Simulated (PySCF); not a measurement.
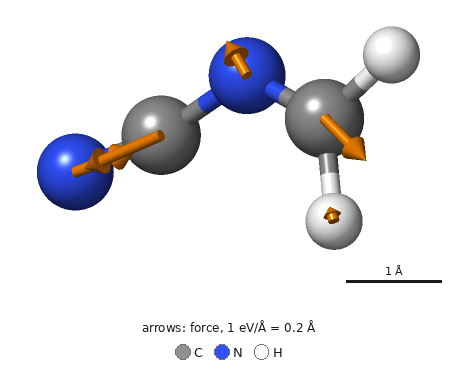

Starting geometry of C2H2N2 with the computed forces as orange arrows. Style: ball-and-stick. Shown from a free direction.

The start comes from GFN2-xTB. Its atoms were then displaced at random by about 0.01 Å.

All numbers below come from PBE0-D3(BJ)/def2-TZVP geometry optimisation, gas phase (PySCF). 

Question: Is this structure relaxed? If not, where do the atoms go?

Answer: It isn't relaxed: the largest force vector, on a C atom, is 5.30 eV/Å. The final displacements have little in common with the starting forces (cosine between the two patterns 0.23). The largest move after the best rigid fit is that of an N atom, 0.16 Å. Largest moves by element: N 0.16 Å, H 0.15 Å, C 0.03 Å. Among the contacts that change: C–N 1.225 → 1.269 Å, C–N 1.198 → 1.155 Å, C–N 1.296 → 1.334 Å, C–H 1.125 → 1.092 Å. Among the angles between lasting bonds that change: C–N–C 129.0° → 120.1°, N–C–N 169.9° → 174.7°, H–C–H 114.9° → 118.6°. Over 6 geometry steps the energy falls by 5.31 kcal/mol.

Cost: the PBE0-D3(BJ)/def2-TZVP geometry optimisation behind this (6 atoms in its input) took 49 s on one thread of Arm Neoverse N1, with a peak memory of 0.54 GiB. The host was shared, so the time is rough.
